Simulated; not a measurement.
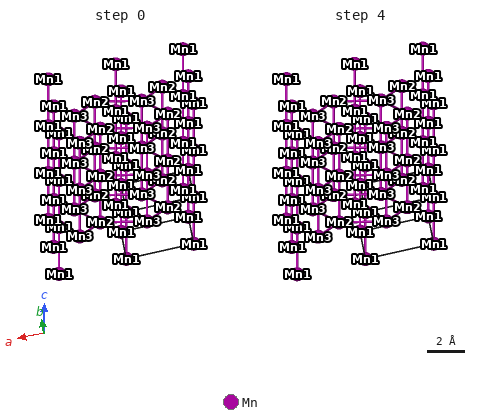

The structure of a crystal of Mn (built on the omega_191 type) before (left) and after (right) a relaxation, at one scale.

A ball-and-stick model of the cell of the calculation, repeated 2 × 2 × 3 with one cell outlined, seen from a free direction.

Case: omega type (P6/mmm, No. 191).

The calculation used DFT r2SCAN, scalar-relativistic, plane waves, PAW.

Input
```yaml
crystal:
  lattice:
    - [4.4054360424, 0.0, 0.0]
    - [-2.2027180212, 3.8152195275, 0.0]
    - [0.0, 0.0, 2.7007238347]
  atoms:
    - { symbol: Mn, position: [0.0, 0.0, 0.0], spin: 4.11 }
    - { symbol: Mn, position: [0.3333333333, 0.6666666667, 0.5], spin: 4.09 }
    - { symbol: Mn, position: [0.6666666667, 0.3333333333, 0.5], spin: 4.09 }
basis:
  ecutwfc: 500
kpoints:
  mp_grid: { grid: [12, 12, 18] }
hamiltonian:
  xc: r2scan
scf:
  occupations: { method: gaussian, width: 0.1 }
output:
  forces: true
  stress: true
  eigenvalues: true
  populations: true
magnetization:
  spin_polarized: true
relax:
  adjacent_minimum: "off"
  f_tol: 0.01
  max_steps: 80
  cell: { stress_tol: 0.05 }
```

What changed between the two?

Over 3 accepted moves (4 points after the start) the energy falls by 10.9 meV per cell of the calculation. All forces vanish by symmetry, so only the cell relaxes. The pressure goes from 1.94 to 0.02 GPa. The SCF was repeated once at an unchanged geometry on a basis and grid sized afresh for the cell, which shifted the energy by 0.9 meV per cell of the calculation at most. The atoms keep their places relative to the cell (all moves are under 0.005 Å). The drawn cell changes as follows: a = b 4.405 → 4.464 Å (+1.3 %), c 2.701 → 2.699 Å (−0.1 %); the volume changes by +2.6 %. Among the contacts that change: Mn2–Mn3 2.543 → 2.577 Å. The space group stays P6/mmm (No. 191). The run may lie on a higher electronic state than the lowest, so the end point isn't shown to be the ground-state structure.

Cost: the r2SCAN cell relaxation behind this (3 atoms in its input) took 3.1 min on one thread (processor not recorded). The program was a development build.
